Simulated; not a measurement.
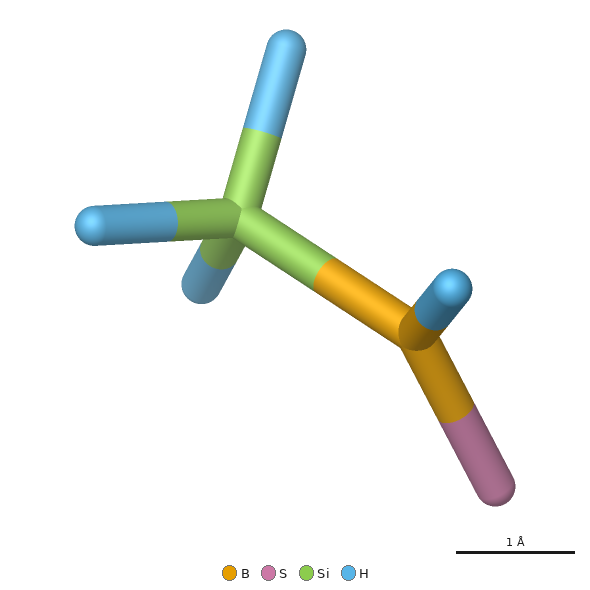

Rendered structure (stick style). Every bond is drawn as one stick, whatever its order.

The species is neutral and a spin doublet. The geometry was computed by an optimisation with PBE0-D4/def2-TZVP. No frequency run is at hand to confirm it as a minimum.

Give the formula.

Answer. BH4SSi, 7 atoms: 1 boron, 4 hydrogen, 1 sulfur and 1 silicon.

Give the symmetry (Schoenflies symbol).

Answer. Cs.

Run time: the PBE0-D4/def2-TZVP run behind this (7 atoms in its input) took 37 s (wall time) on 2 threads of Arm Neoverse N1. The host was shared with other jobs. The program was a development build.
